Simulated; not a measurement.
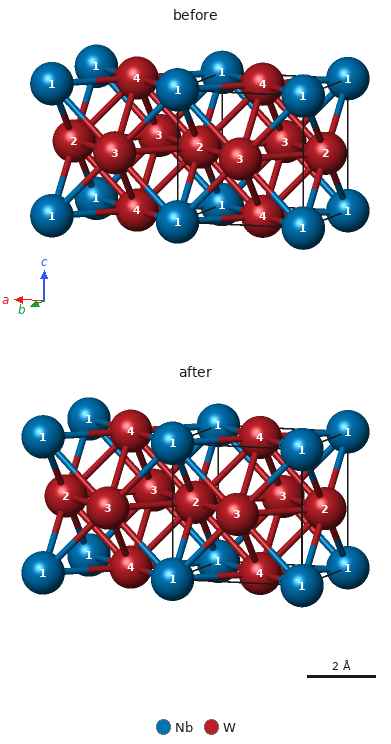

The structure of a crystal of NbW3 (built on the Cu3Au (L1_2)_221 type) (coarse preliminary run) before (top) and after (bottom) a relaxation, at one scale.

The picture is a ball-and-stick view of the cell of the calculation, repeated 2 × 1 × 1 with one cell outlined, seen from a free direction.

Case: Cu3Au (L1_2) type (Pm-3m, No. 221).

Theory: DFT PBE, scalar-relativistic, plane waves, PAW.

Input file:
```yaml
crystal:
  lattice:
    - [3.9675990456, 0.0, 0.0]
    - [0.0, 3.9675990456, 0.0]
    - [0.0, 0.0, 3.9675990456]
  atoms:
    - { symbol: Nb, position: [0.0, 0.0, 0.0] }
    - { symbol: W, position: [0.0, 0.5, 0.5] }
    - { symbol: W, position: [0.5, 0.0, 0.5] }
    - { symbol: W, position: [0.5, 0.5, 0.0] }
basis:
  ecutwfc: 420
kpoints:
  mp_grid: { grid: [4, 4, 4] }
hamiltonian:
  xc: pbe
scf:
  occupations: { method: gaussian, width: 0.1 }
  lower_state_search: "off"
output:
  forces: true
  stress: true
  eigenvalues: true
relax:
  adjacent_minimum: "off"
  f_tol: 0.04
  max_steps: 70
  cell: { stress_tol: 0.4 }
```

Command:
```bash
dft run input.yaml --threads 1 --pin off --max-ram 2560MiB --backend cpu --events-out ev --progress --plain --runs-dir out
```

Q: Describe what moved and what it gained.

A: No atom moves by more than 0.005 Å relative to the cell. Cell: a = b = c 3.968 → 4.085 Å (+3.0 %). Volume +9.1 %. Among the contacts that change: W2–W3 2.806 → 2.889 Å, Nb1–W2 2.806 → 2.889 Å. The space group stays Pm-3m (No. 221). Over 3 accepted moves (4 points after the start) the energy falls by 110 meV per atom. All forces vanish by symmetry, so only the cell relaxes. The pressure goes from 26.33 to 0.15 GPa. The SCF was repeated once at an unchanged geometry on a basis and grid sized afresh for the cell, which shifted the energy by 0.5 meV per atom at most.

Limits of the set-up: the k-point mesh is coarse for a cell with partly filled bands.

Cost: the PBE cell relaxation behind this (4 atoms in its input) took 4.1 s on one thread of Intel Xeon 6975P-C (Granite Rapids), with a peak memory of 0.36 GiB. The host was shared, and the program was a development build.
